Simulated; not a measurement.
# Hybrid functionals on fluorite-type CdF2, an end member of the CaF2–CdF2 series (96 atoms), part 2 of 3

What does exact exchange change in fluorite-type CdF2, an end member of the CaF2–CdF2 series (96 atoms)?

Kohn-Sham DFT, PBE, PAW (set soft_2), plane waves.

The cell: 32 Cd and 64 F. The Brillouin zone is sampled at Γ only, in a cell whose shortest periodic width is 11 Å.

So far. Step 2 (Plane-wave single point): The r.m.s. force component of 0.91 eV/Å and the pressure of 8.9 GPa set the scale for the differences below.

## Step 3: Functional HSE06

HSE06 mixes in a quarter of exact exchange at short range, which counters self-interaction, at a higher cost.

This step: Kohn-Sham DFT, HSE06, PAW (set soft_2), plane waves.

The input, input.yaml:

```yaml
crystal:
  lattice:
    - [10.78, 0.0, 0.0]
    - [0.0, 10.78, 0.0]
    - [0.0, 0.0, 10.78]
  atoms:
    [... the 96 atom lines of step 2 ...]
kpoints:
  mp_grid: { grid: [1, 1, 1] }
hamiltonian:
  xc: hse06
scf:
  occupations: { method: gaussian, width: 0.05 }
output:
  forces: true
  stress: true
  populations: true
  dos:
    method: { smearing: { sigma: 0.08 } }
    de: 0.1
    projected: { site_lists: { Cd: [Cd], F: [F] } }
  eigenvalues: true
```

Launch:

```
$ dft run input.yaml --threads 4 --pin off --max-ram 8192MiB --backend cpu --events-out ev --progress --plain --runs-dir out
```

Numbers of over 12 decimals in the logs are rounded to 6 here.

Log:

```text
Warning: output.stress: scf.convergence.dr2_threshold = 1e-7 eV (the SCF's general default) is looser than the 1.6e-9 eV advised for a printed stress (1e-10 eV for each atom of the cell: 96, of which 16 are counted). What an SCF threshold leaves in a stress goes as its square root, and in the free energy as the threshold itself, and one threshold admits the most on a small cell: [...]
Warning: output.stress: scf.exx.energy_threshold = 1e-6 eV is looser than the 1.6e-7 eV advised for a stress under a hybrid functional (1e-8 eV for each atom of the cell: 96, of which 16 are counted). Every SCF of the exchange loop can meet its threshold on dr2 while the loop round them stops early: [...]
exact exchange: scf.exx.singularity resolves to wigner_seitz, which cuts the screened interaction at the faces of the exchange supercell's Wigner-Seitz cell, so that each pair interacts once, at the shortest of its separations (the periodic images that this leaves out come, [...]
[...]
Crystal: 96 atoms, lattice volume = 1252.727 Å³
Basis set: ecut = 420 eV, 24405 PW (Γ), exchange–correlation on 150×150×150 points (8 copies of the dense FFT grid, shifted against one another)
Bands: 653, of which v1, the nominal top of the filled ones, is band 544 counted from 1 (543 counted from 0)
Symmetry: 1 space group operations
[...]
k-points: 1
[...]
SCF iter   1: F=—  HF=-315899.333866 eV  |F-HF|=—  |Δ(HF+E_count)|=         —  Δρ=1.62e-3  dr2=2.66e-2  ethr=1.77e-3  ⟨swp⟩=13.0  Hψ=2928  notcnv=0
[...]
SCF iter   4: F=-315899.345543 eV  HF=-315899.345394 eV  |F-HF|=1.49e-4  |Δ(HF+E_count)|=   1.51e-3  Δρ=1.89e-4  dr2=1.91e-4  ethr=6.79e-8  ⟨swp⟩=7.0  Hψ=1491  notcnv=0  defer=1
SCF 1 stopped early in 4 iterations: F = -315899.345543 eV  dr2 = 1.91e-4
[...]
Exchange kernel: α = 0.2500, screened, ω = 0.2079 Å⁻¹, Wigner–Seitz truncation, v(0) = 939.8602 eV·Å³, q-mesh 1×1×1, nearest image of the exchange supercell L = 10.78 Å, pair-density grid 54×54×54, without the augmentation charges, whose exchange is taken in its separable form (sized by the pseudopotential files, [...]
Frozen-core exchange: fock
SCF iter   1: F=—  HF=-316010.296114 eV  |F-HF|=—  |Δ(HF+E_count)|=         —  Δρ=1.21e-2  dr2=1.81e0  ethr=1.75e-7  ⟨swp⟩=8.0  Hψ=3230  notcnv=0
[...]
SCF iter   5: F=—  HF=-316010.178243 eV  |F-HF|=—  |Δ(HF+E_count)|=   1.06e-2  Δρ=6.58e-4  dr2=4.05e-3  ethr=1.75e-7  ⟨swp⟩=4.0  Hψ=1723  notcnv=0
SCF iter   6: F=-316010.176987 eV  HF=-316010.177090 eV  |F-HF|=1.03e-4  |Δ(HF+E_count)|=   1.15e-3  Δρ=1.23e-4  dr2=1.24e-4  ethr=1.75e-7  ⟨swp⟩=4.0  Hψ=1576  notcnv=0
SCF 2 stopped early in 6 iterations: F = -316010.176987 eV  dr2 = 1.24e-4
  Residual-converged pass: ⟨swp⟩=4.0  Hψ=1900  notcnv=0  max |occ|·‖R‖ = 5.5e-6 eV (tolerance 6.7e-6 eV)  dr2=1.25e-4  dr2_onsite=1.02e-5  max |Δocc| = 0.0e0
[...]
hybrid outer 1: dexx = +4.626e-1 eV, tail = 1.07e-3 eV
[...]
Frozen-core exchange: fock
SCF iter   1: F=—  HF=-316010.176766 eV  |F-HF|=—  |Δ(HF+E_count)|=         —  Δρ=9.41e-5  dr2=5.12e-5  ethr=4.91e-7  ⟨swp⟩=9.0  Hψ=1555  notcnv=0
[...]
SCF iter   6: F=—  HF=-316010.176769 eV  |F-HF|=—  |Δ(HF+E_count)|=   3.04e-8  Δρ=1.25e-6  dr2=1.42e-8  ethr=1.45e-11 (applied; sched 7.59e-12)  ⟨swp⟩=5.0  Hψ=1361  notcnv=0  defer=5
SCF iter   7: F=-316010.176769 eV  HF=-316010.176769 eV  |F-HF|=1.16e-10  |Δ(HF+E_count)|=   3.38e-9  Δρ=3.42e-7  dr2=5.62e-10  ethr=1.45e-11 (applied; sched 1.13e-12)  ⟨swp⟩=4.0  Hψ=1210  notcnv=0  defer=3
SCF 3 converged in 7 iterations: F = -316010.176769 eV  dr2 = 5.62e-10
[...]
hybrid outer 2: dexx = +1.369e-5 eV, tail = 1.88e-7 eV, Δε = 3.57e-3 eV (about 5.71e-5 eV left of the loop's levels), ΔF = 8.12e-3 eV/Å (tail 6.25e-4)
[...]
Frozen-core exchange: fock
SCF iter   1: F=—  HF=-316010.176770 eV  |F-HF|=—  |Δ(HF+E_count)|=         —  Δρ=2.37e-6  dr2=1.82e-8  ethr=8.63e-11  ⟨swp⟩=20.0  Hψ=1703  notcnv=3
[...]
SCF iter   2: F=-316010.176770 eV  HF=-316010.176770 eV  |F-HF|=1.75e-10  |Δ(HF+E_count)|=   5.06e-9  Δρ=3.75e-7  dr2=6.26e-10  ethr=2.62e-11 (applied; sched 1.55e-12)  ⟨swp⟩=2.0  Hψ=1197  notcnv=0
SCF 4 converged in 2 iterations: F = -316010.176770 eV  dr2 = 6.26e-10
[...]
hybrid SCF converged: 3 outer / 15 inner (+4 warm-up), last move |dexx| = 3.26e-9 eV, tail = 1.50e-9 eV
Stability not checked: this state was not tested for a lower state beside it, because the functional holds exact exchange (a hybrid, or Hartree-Fock), whose exchange loop this test does not read (fock_operator; see scf.lower_state_search)
Free energy (F): -316010.176770 eV
Frozen-core exchange: fock
[...]
Internal energy: -316010.176770 eV  (E = F + TS)
E sigma→0 (E₀):  -316010.176770 eV
Fermi energy:    7.886891 eV
[...]
Σ components = -316010.176770   (vs F -316010.176770, Δ=0.00e0)
--- Forces (eV/Å), atoms counted from 1 ---
  atom   1  Cd     0.04241085    -0.09897749     0.39813172
  atom   2  F      0.00536409     0.73594134     0.16134229
  atom   3  F      0.53386141     0.07823402     0.56727518
  atom   4  Cd     0.99689734     0.92104956     0.58657238
[...]
atom  96  F     -0.43546333     0.24586703     0.03271374
  max |Σ_I F_I| component: 9.58e-5 eV/Å
--- Stress (GPa, compression-positive) ---
        5.370767       0.184043      -0.089653
        0.184043       5.366608      -0.664702
       -0.089653      -0.664702       5.022708
  P = ⅓ Tr σ = 5.2534 GPa (52.534 kbar)
--- Band table (eV) ---
[...]
--- Löwdin populations: 96 sites ---
  site symbol       q [e]
     0     Cd     18.3822
     1      F      7.7500
     2      F      7.7492
[...]
95      F      7.7418
  spilling = 0.003718 (of n_electrons = 1088.000000)
```

Run time: 12 min. Hardware: 4 threads of Arm Neoverse V1, shared host; peak memory 5.6 GiB; 46 min of CPU time.

The program notes that the exchange threshold is loose for the stress and the SCF threshold is loose for the stress.

Forces differ from the reference by 54 meV/Å r.m.s., 5.9 % of their size; the pressure by -3.6 GPa and the gap by +2.0 eV. It took 12 min and 19 cycles; the reference's time can't be set against it, since the two runs asked for unlike analyses.

Numbers from this run:

```
free energy                                      : -316010.1768 eV
free energy per atom                             : -3291.7727 eV/atom
SCF cycles                                       : 19
pressure                                         : 5.253 GPa
r.m.s. force component                           : 0.8843 eV/Å
longest force                                    : 5.074 eV/Å
Fermi energy                                     : 7.887 eV
gap (highest filled to lowest empty level) : 4.191 eV
spilling of the projection                       : 0.003718
```

Length of the force by element and coordination:

```tsv
element	coordination	atoms	mean length of the force (eV/Å)	spread	least	most
Cd	all	32	1.54	0.829	0.412	5.07
Cd	7	1	1.15	0	1.15	1.15
Cd	8	31	1.55	0.839	0.412	5.07
F	all	64	1.19	0.763	0.218	4.80
F	3	1	1.52	0	1.52	1.52
F	4	63	1.18	0.768	0.218	4.80
```

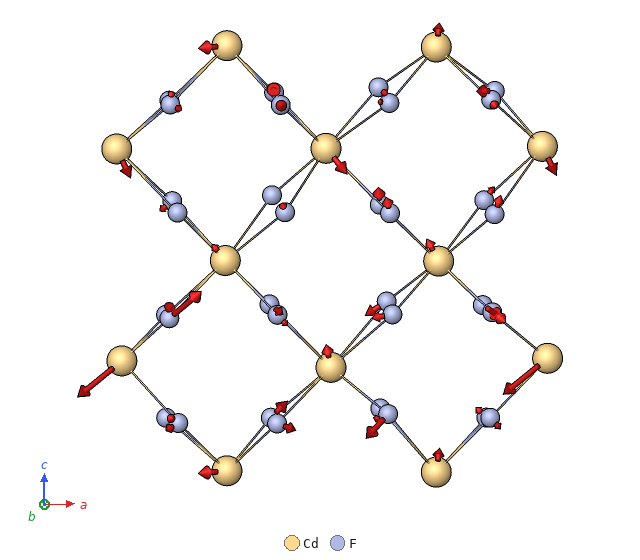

Forces as arrows; the longest in the cell is 5.07 eV/Å. Drawn is a slice 4 Å thick, seen along the normal of the ac plane.

Löwdin charges by element and coordination (they lack the spilled electrons, 0.042 e an atom on average):

```tsv
element	coordination	atoms	mean charge (e)	spread	least	most
Cd	all	32	1.62	0.0033	1.61	1.63
Cd	7	1	1.62	0	1.62	1.62
Cd	8	31	1.62	0.0033	1.61	1.63
F	all	64	-0.747	0.004	-0.754	-0.736
F	3	1	-0.750	0	-0.750	-0.750
F	4	63	-0.746	0.004	-0.754	-0.736
```

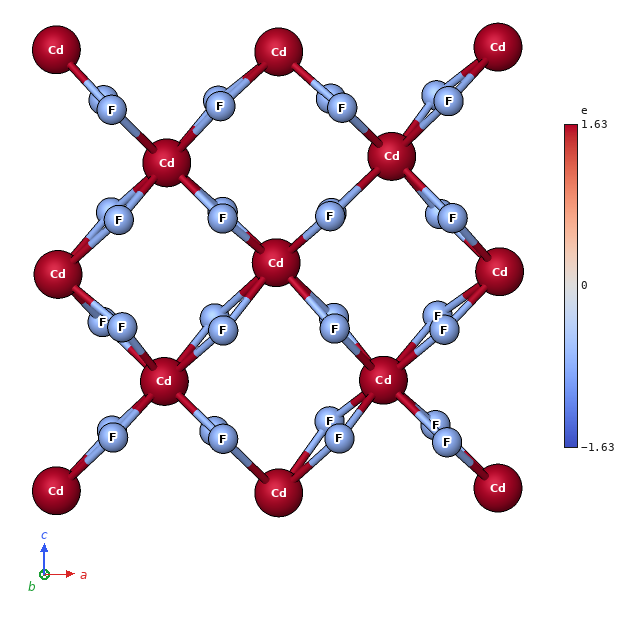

Atoms coloured by Löwdin charge. Drawn is a slice 4 Å thick, seen along the normal of the ac plane.

States in the cell by windows of 1 eV, zero at the Fermi level; the larger projections on atomic orbitals stand beside the total:

```tsv
from (eV)	to (eV)	total	F p	Cd d
-10	-9	27.5	6.9	20.4
-9	-8	167.6	27.7	138.7
-8	-7	118.6	10.0	107.5
-7	-6	53.0	34.8	13.2
-6	-5	73.7	61.1	8.6
-5	-4	112.1	97.0	12.3
-4	-3	107.4	94.1	12.5
-3	-2	43.8	38.4	5.1
-2	-1	0.3	0.3	0.1
-1	2	0.0	0.0	0.0
2	3	2.0	0.0	0.0
3	4	0.7	0.1	0.0
4	5	11.3	1.4	0.0
```

The curve was stored every 0.10 eV, coarse against its broadening of 0.08 eV, so these counts are rough.

Between -26 and -10 eV lie 126 more states.

The stored curve holds about 830 of the 1088 electrons; the rest, give or take the few that broadening carries across the Fermi level, lie in deeper levels below its range.

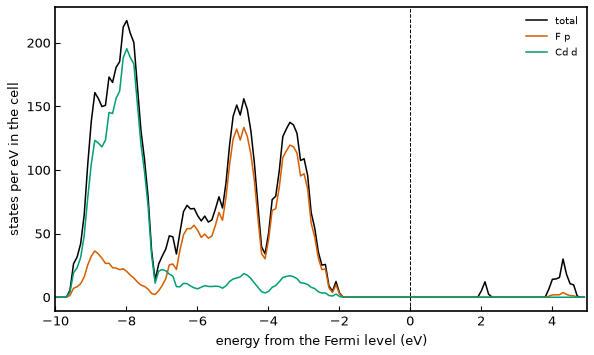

Total and projected density of states, with the broadening of the input.

The levels nearest the highest filled one (over half full), pooled over k-points and spins:

```tsv
level less the highest filled one (eV)	occupation
-0.520	2
-0.509	2
-0.394	2
-0.325	2
-0.261	2
0	2
4.19	0
6.08	0
6.22	0
6.37	0
6.41	0
6.48	0
```

## Step 4: Functional r2SCAN (500 eV)

The meta-GGA r2SCAN uses the kinetic energy density as well as the density and its gradient. Besides, the cutoff goes from 420 to 500 eV.

This step: Kohn-Sham DFT, r2SCAN, PAW (set soft_2), plane waves.

input.yaml: that of step 3 with these lines changed.

```diff
@@ -10,3 +10,3 @@
 hamiltonian:
-  xc: hse06
+  xc: r2scan
 scf:
```

Log:

```text
[...]
Crystal: 96 atoms, lattice volume = 1252.727 Å³
Basis set: ecut = 500 eV, 31799 PW (Γ), exchange–correlation on 320×320×320 points (64 copies of the dense FFT grid, shifted against one another)
Bands: 653, of which v1, the nominal top of the filled ones, is band 544 counted from 1 (543 counted from 0)
Symmetry: 1 space group operations
[...]
k-points: 1
[...]
SCF iter   1: F=—  HF=-316450.251688 eV  |F-HF|=—  |Δ(HF+E_count)|=         —  Δρ=1.15e-2  dr2=1.33e0  dr2_τ=2.58e0  ethr=1.77e-3  ⟨swp⟩=5.0  Hψ=2143  notcnv=0  defer=49
[...]
SCF iter   8: F=—  HF=-316451.211350 eV  |F-HF|=—  |Δ(HF+E_count)|=   1.39e-6  Δρ=7.67e-6  dr2=4.64e-7  dr2_τ=4.42e-8  ethr=1.57e-10  ⟨swp⟩=2.0  Hψ=967  notcnv=0  defer=102
SCF iter   9: F=-316451.211350 eV  HF=-316451.211350 eV  |F-HF|=7.16e-9  |Δ(HF+E_count)|=   6.61e-8  Δρ=2.23e-6  dr2=4.02e-8  dr2_τ=4.99e-9  ethr=9.19e-12  ⟨swp⟩=10.0  Hψ=3249  notcnv=0
SCF 1 converged in 9 iterations: F = -316451.211350 eV  dr2 = 4.02e-8
[...]
SCF converged after 9 iterations
Free energy (F): -316451.211350 eV
[...]
Internal energy: -316451.211350 eV  (E = F + TS)
E sigma→0 (E₀):  -316451.211350 eV
Fermi energy:    8.153023 eV
[...]
Σ components = -316451.211350   (vs F -316451.211350, Δ=0.00e0)
--- Forces (eV/Å), atoms counted from 1 ---
  atom   1  Cd     0.00673120    -0.03806590     0.34947397
  atom   2  F      0.02428238     0.72854102     0.13486444
  atom   3  F      0.53488984     0.07386701     0.53633502
  atom   4  Cd     1.04403433     0.97515877     0.71408529
[...]
atom  96  F     -0.45197426     0.26537586    -0.00426989
  max |Σ_I F_I| component: 4.69e-4 eV/Å
--- Stress (GPa, compression-positive) ---
        3.718398       0.207110      -0.111163
        0.207110       3.709760      -0.720495
       -0.111163      -0.720495       3.362308
  P = ⅓ Tr σ = 3.5968 GPa (35.968 kbar)
--- Band table (eV) ---
[...]
--- Löwdin populations: 96 sites ---
  site symbol       q [e]
     0     Cd     18.4036
     1      F      7.7367
     2      F      7.7348
[...]
95      F      7.7289
  spilling = 0.003787 (of n_electrons = 1088.000000)
```

Run time: 78 s. Hardware: 4 threads; peak memory 4 GiB.

Forces differ from the reference by 22 meV/Å r.m.s., 2.4 % of their size; the pressure by -5.3 GPa and the gap by +0.61 eV. It took 78 s and 9 cycles; the reference's time can't be set against it, since the two runs asked for unlike analyses.

## Step 5: Functional LDA

LDA has no gradient correction and tends to overbind.

This step: Kohn-Sham DFT, LDA, PAW (set soft_2), plane waves.

input.yaml: that of step 4 with these lines changed.

```diff
@@ -10,3 +10,3 @@
 hamiltonian:
-  xc: r2scan
+  xc: lda
 scf:
```

Log:

```text
[...]
Crystal: 96 atoms, lattice volume = 1252.727 Å³
Basis set: ecut = 420 eV, 24405 PW (Γ)
Bands: 653, of which v1, the nominal top of the filled ones, is band 544 counted from 1 (543 counted from 0)
Symmetry: 1 space group operations
[...]
k-points: 1
[...]
SCF iter   1: F=—  HF=-310595.524076 eV  |F-HF|=—  |Δ(HF+E_count)|=         —  Δρ=2.27e-2  dr2=4.58e0  ethr=1.77e-3  ⟨swp⟩=5.0  Hψ=2142  notcnv=0  defer=49
[...]
SCF iter   8: F=—  HF=-310594.133639 eV  |F-HF|=—  |Δ(HF+E_count)|=   3.88e-3  Δρ=2.77e-5  dr2=5.93e-6  ethr=1.26e-9  ⟨swp⟩=2.0  Hψ=967  notcnv=0  defer=102
SCF iter   9: F=-310594.133638 eV  HF=-310594.133638 eV  |F-HF|=6.12e-8  |Δ(HF+E_count)|=   6.60e-7  Δρ=3.19e-6  dr2=8.24e-8  ethr=9.19e-12  ⟨swp⟩=11.0  Hψ=3668  notcnv=0
SCF 1 converged in 9 iterations: F = -310594.133638 eV  dr2 = 8.24e-8
[...]
SCF converged after 9 iterations
Free energy (F): -310594.133638 eV
[...]
Internal energy: -310594.133638 eV  (E = F + TS)
E sigma→0 (E₀):  -310594.133638 eV
Fermi energy:    7.759689 eV
[...]
Σ components = -310594.133638   (vs F -310594.133638, Δ=0.00e0)
--- Forces (eV/Å), atoms counted from 1 ---
  atom   1  Cd     0.05483670    -0.10703320     0.36827313
  atom   2  F      0.00579014     0.65940578     0.14397555
  atom   3  F      0.46555494     0.06979762     0.51631614
  atom   4  Cd     0.88593116     0.82752864     0.49552843
[...]
atom  96  F     -0.37627434     0.21646496     0.06240494
  max |Σ_I F_I| component: 1.91e-4 eV/Å
--- Stress (GPa, compression-positive) ---
       -2.199378       0.140505      -0.054652
        0.140504      -2.191586      -0.583390
       -0.054652      -0.583390      -2.524350
  P = ⅓ Tr σ = -2.3051 GPa (-23.051 kbar)
--- Band table (eV) ---
[...]
--- Löwdin populations: 96 sites ---
  site symbol       q [e]
     0     Cd     18.4688
     1      F      7.6910
     2      F      7.6879
[...]
95      F      7.6832
  spilling = 0.004492 (of n_electrons = 1088.000000)
```

Run time: 38 s. Hardware: 4 threads; peak memory 2.1 GiB.

Forces differ from the reference by 121 meV/Å r.m.s., 13 % of their size; the pressure by -11 GPa and the gap by -0.26 eV.

## Step 6: Functional PBEsol

PBEsol restores the gradient expansion of exchange for slowly varying densities and usually gives shorter bonds in solids than PBE.

This step: Kohn-Sham DFT, PBEsol, PAW (set soft_2), plane waves.

input.yaml: that of step 5 with these lines changed.

```diff
@@ -10,3 +10,3 @@
 hamiltonian:
-  xc: lda
+  xc: pbesol
 scf:
```

Log:

```text
[...]
Crystal: 96 atoms, lattice volume = 1252.727 Å³
Basis set: ecut = 420 eV, 24405 PW (Γ), exchange–correlation on 150×150×150 points (8 copies of the dense FFT grid, shifted against one another)
Bands: 653, of which v1, the nominal top of the filled ones, is band 544 counted from 1 (543 counted from 0)
Symmetry: 1 space group operations
[...]
k-points: 1
[...]
SCF iter   1: F=—  HF=-313139.826065 eV  |F-HF|=—  |Δ(HF+E_count)|=         —  Δρ=1.59e-2  dr2=2.01e0  ethr=1.77e-3  ⟨swp⟩=5.0  Hψ=2142  notcnv=0  defer=47
[...]
SCF iter   8: F=—  HF=-313139.240382 eV  |F-HF|=—  |Δ(HF+E_count)|=   9.02e-6  Δρ=1.69e-5  dr2=2.33e-6  ethr=4.61e-10  ⟨swp⟩=2.0  Hψ=967  notcnv=0  defer=102
SCF iter   9: F=-313139.240383 eV  HF=-313139.240383 eV  |F-HF|=1.48e-7  |Δ(HF+E_count)|=   1.07e-6  Δρ=2.71e-6  dr2=7.72e-8  ethr=9.19e-12  ⟨swp⟩=10.0  Hψ=3617  notcnv=0
SCF 1 converged in 9 iterations: F = -313139.240383 eV  dr2 = 7.72e-8
[...]
SCF converged after 9 iterations
Free energy (F): -313139.240383 eV
[...]
Internal energy: -313139.240383 eV  (E = F + TS)
E sigma→0 (E₀):  -313139.240383 eV
Fermi energy:    8.136436 eV
[...]
Σ components = -313139.240383   (vs F -313139.240383, Δ=0.00e0)
--- Forces (eV/Å), atoms counted from 1 ---
  atom   1  Cd     0.00935841    -0.06268110     0.33712252
  atom   2  F      0.02176999     0.69232669     0.13281920
  atom   3  F      0.49462225     0.07639600     0.50707584
  atom   4  Cd     0.95566035     0.90362276     0.63038249
[...]
atom  96  F     -0.42081592     0.24390997     0.01366001
  max |Σ_I F_I| component: 2.37e-5 eV/Å
--- Stress (GPa, compression-positive) ---
        3.287299       0.177047      -0.083091
        0.177047       3.288439      -0.651779
       -0.083091      -0.651779       2.948619
  P = ⅓ Tr σ = 3.1748 GPa (31.748 kbar)
--- Band table (eV) ---
[...]
--- Löwdin populations: 96 sites ---
  site symbol       q [e]
     0     Cd     18.4572
     1      F      7.7001
     2      F      7.6972
[...]
95      F      7.6923
  spilling = 0.004319 (of n_electrons = 1088.000000)
```

The job ended after 39 s (4 threads; peak memory 2.2 GiB; 2.5 min of CPU time).

Forces differ from the reference by 66 meV/Å r.m.s., 7.3 % of their size; the pressure by -5.7 GPa and the gap by -0.15 eV.

## Step 7: Cost against change

Differences are against the plane-wave reference (Kohn-Sham DFT, PBE, PAW (set soft_2), plane waves), whose r.m.s. force component is 0.908 eV/Å. Times are for 4 threads of Arm Neoverse V1, shared host. The reference's time includes grids, which some other runs skip.

```tsv
run	Δ force, r.m.s. (meV/Å)	share of r.m.s. force (%)	Δ pressure (GPa)	Δ gap (eV)	cycles	time	host memory (GiB)
reference	-	-	-	-	9	42 s	2.2
functional HSE06	53.6	5.90	-3.64	2.01	19	12 min	5.6
functional r2SCAN (500 eV)	21.8	2.40	-5.30	0.613	9	78 s	4.0
functional LDA	121	13.3	-11.2	-0.265	9	38 s	2.1
functional PBEsol	65.9	7.26	-5.72	-0.147	9	39 s	2.2
```

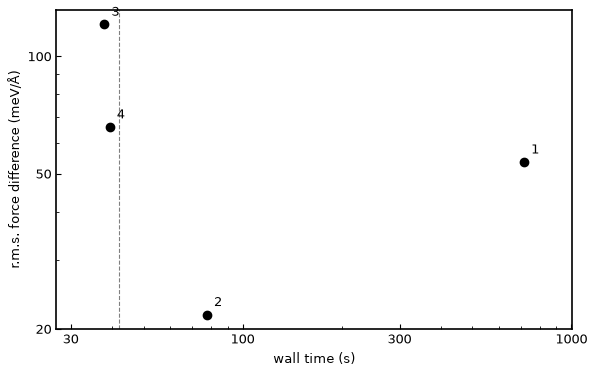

Force difference from the reference against wall time; the dashed line marks the reference's time. Points: 1 functional HSE06; 2 functional r2SCAN (500 eV); 3 functional LDA; 4 functional PBEsol.

[end of part 2 of 3]

[Logs are printed without paths, hosts, clocks, repeated set-up lines and the standing remarks that a program may print on its own settings, such as how far it seeks lower states.]

[Hosts, paths, dates, database ids (printed as entryN), source tags and the programs' standing remarks are cut or masked in the printed files.]
